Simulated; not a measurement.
# C2H8Ge2: energies of removing a hydrogen from a Python script

Wanted for C2H8Ge2: energies of removing a hydrogen.

All numbers are computed with an electronic-structure code through its Python package. Level of theory: PBE0/cc-pVDZ.

**1. The system**

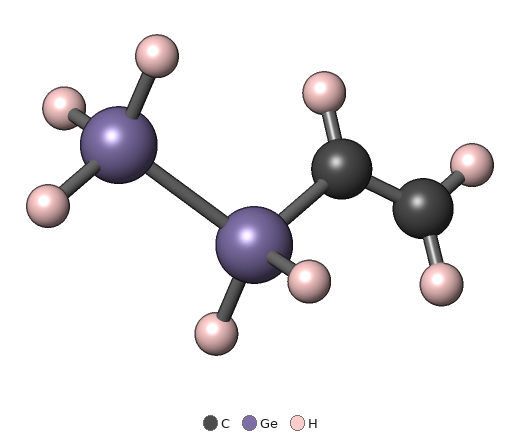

The starting structure, viewed from a chosen angle; carbon dark grey, germanium purple, hydrogen pink.

No structure file is read: the coordinates are typed or built in the script.

**2. The code**

Input file bde.py:

```python
import dft as az

BASIS = 'cc-pVDZ'
XC = 'pbe0'


def energy(molecule, charge=0, unpaired=0):
    calc = molecule.calculation().basis(gaussian=BASIS).functional(XC)
    if charge:
        calc = calc.charge(charge)
    if unpaired:
        calc = calc.spin('collinear', total=unpaired)
    report = calc.run(threads=1).report
    if report['published_state_doubts']:
        print('  doubts:', report['published_state_doubts'])
    return report['free_energy_ev']

GEOMETRY = '''
C     2.38560    0.69470    0.39710
C     1.06520    0.59600    0.54320
Ge    0.02540   -0.50050   -0.64590
Ge   -2.28050   -0.38120   -0.01740
H     2.89870    0.15860   -0.39510
H     2.96230    1.31650    1.07400
H     0.56480    1.13740    1.33940
H     0.19330    0.01130   -2.09910
H     0.51250   -1.96880   -0.55230
H    -2.44290   -0.88950    1.43780
H    -3.12250   -1.26390   -0.97360
H    -2.76180    1.08940   -0.10810
'''

def without(molecule, index):
    rest = az.Crystal.molecule()
    for i, site in enumerate(molecule.cartesian_sites):
        if i != index:
            rest = rest.atom(site.symbol, site.position_ang)
    return rest

mol = az.Crystal.molecule()
for line in GEOMETRY.strip().splitlines():
    symbol, *xyz = line.split()
    mol = mol.atom(symbol, [float(v) for v in xyz])

whole = energy(mol, 0)
hydrogen = energy(az.Crystal.molecule().atom('H', (0, 0, 0)), 0, 1)
print(f'E(molecule) = {whole:.5f} eV, E(H) = {hydrogen:.5f} eV')
for index in [5, 6, 8]:
    radical = energy(without(mol, index), 0, 1)
    print(f'H{index}: homolysis {23.060548 * (radical + hydrogen - whole):.1f} kcal/mol')
```

**3. The input behind the calls**

The package turns the script's settings into the engine's input (first run):

```yaml
crystal:
  periodic: [false, false, false]
  atoms:
    - { symbol: C, position_ang: [2.3856, 0.6947, 0.3971] }
    - { symbol: C, position_ang: [1.0652, 0.596, 0.5432] }
    - { symbol: Ge, position_ang: [0.0254, -0.5005, -0.6459] }
    - { symbol: Ge, position_ang: [-2.2805, -0.3812, -0.0174] }
    - { symbol: H, position_ang: [2.8987, 0.1586, -0.3951] }
    - { symbol: H, position_ang: [2.9623, 1.3165, 1.074] }
    - { symbol: H, position_ang: [0.5648, 1.1374, 1.3394] }
    - { symbol: H, position_ang: [0.1933, 0.0113, -2.0991] }
    - { symbol: H, position_ang: [0.5125, -1.9688, -0.5523] }
    - { symbol: H, position_ang: [-2.4429, -0.8895, 1.4378] }
    - { symbol: H, position_ang: [-3.1225, -1.2639, -0.9736] }
    - { symbol: H, position_ang: [-2.7618, 1.0894, -0.1081] }
basis:
  gaussian:
    orbitals: cc-pVDZ
hamiltonian:
  xc: pbe0
```

**4. Running it**

Run with:

```console
> python bde.py
```

What it wrote:

```text
E(molecule) = -115221.35047 eV, E(H) = -13.61358 eV
H5: homolysis 112.5 kcal/mol
H6: homolysis 110.5 kcal/mol
H8: homolysis 81.6 kcal/mol
```

Wall time 28 s (1 thread of Intel Xeon 6975P-C (Granite Rapids), shared host); peak memory 0.52 GiB.

**5. What changed from run to run**

The engine's inputs for some of the other runs:

Run 2, against run 1:

```diff
@@ -4,12 +4 @@
-    - { symbol: C, position_ang: [2.3856, 0.6947, 0.3971] }
-    - { symbol: C, position_ang: [1.0652, 0.596, 0.5432] }
-    - { symbol: Ge, position_ang: [0.0254, -0.5005, -0.6459] }
-    - { symbol: Ge, position_ang: [-2.2805, -0.3812, -0.0174] }
-    - { symbol: H, position_ang: [2.8987, 0.1586, -0.3951] }
-    - { symbol: H, position_ang: [2.9623, 1.3165, 1.074] }
-    - { symbol: H, position_ang: [0.5648, 1.1374, 1.3394] }
-    - { symbol: H, position_ang: [0.1933, 0.0113, -2.0991] }
-    - { symbol: H, position_ang: [0.5125, -1.9688, -0.5523] }
-    - { symbol: H, position_ang: [-2.4429, -0.8895, 1.4378] }
-    - { symbol: H, position_ang: [-3.1225, -1.2639, -0.9736] }
-    - { symbol: H, position_ang: [-2.7618, 1.0894, -0.1081] }
+    - { symbol: H, position_ang: [0.0, 0.0, 0.0] }
@@ -20,0 +10,3 @@
+magnetization:
+  spin_polarized: true
+  initial_magnetization: 1.0
```

Run 3, against run 1:

```diff
@@ -9 +8,0 @@
-    - { symbol: H, position_ang: [2.9623, 1.3165, 1.074] }
@@ -20,0 +20,3 @@
+magnetization:
+  spin_polarized: true
+  initial_magnetization: 1.0
```

Run 5, against run 1:

```diff
@@ -12 +11,0 @@
-    - { symbol: H, position_ang: [0.5125, -1.9688, -0.5523] }
@@ -20,0 +20,3 @@
+magnetization:
+  spin_polarized: true
+  initial_magnetization: 1.0
```

**6. What the script built**

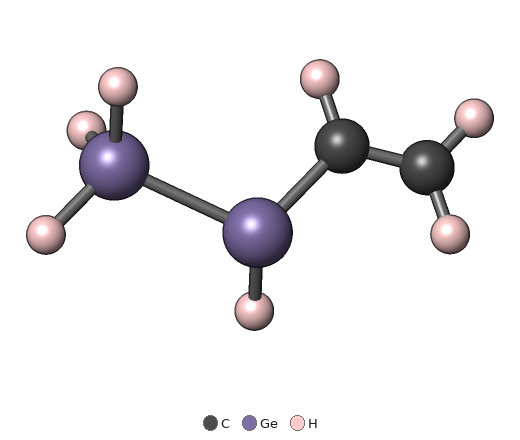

The system of run 5 as the script built it (11 atoms; carbon dark grey, germanium purple, hydrogen pink).

Lines on the test bed's own set-up are left out of the output.

**7. What each run gave**

One row for each of the 5 runs:

| run | system | unpaired or total moment | energy (eV) | <S²> | SCF cycles | CPU time (s) |
| --- | --- | --- | --- | --- | --- | --- |
| 1 | C2H8Ge2 | not set | -115221.3505 | 0.00 | 16 | 4.2 |
| 2 | H | 1 | -13.6136 | 0.75 | 6 | 0.03 |
| 3 | C2H7Ge2 | 1 | -115202.8575 | 0.77 | 20 | 8.5 |
| 4 | C2H7Ge2 | 1 | -115202.9433 | 0.77 | 21 | 7.3 |
| 5 | C2H7Ge2 | 1 | -115204.1971 | 0.76 | 22 | 7.1 |

Totals carry meaning only in balanced differences at one level of theory.

**8. Outcome**

| quantity | value |
| --- | --- |
| weakest bond to hydrogen among those tried (homolysis) | H8 (counted from 0), 81.6 kcal/mol |
| runs compared | 5 |

In words: Atoms are numbered as in the script, from 0. The fragments aren't relaxed and zero-point energy is left out, so these aren't bond dissociation enthalpies. All 5 runs converged, in 6 to 22 cycles. The geometry is a force-field or estimated start, not a minimum of this method, and the basis set is short of its limit. All parts are taken at fixed geometry, without zero-point energy.
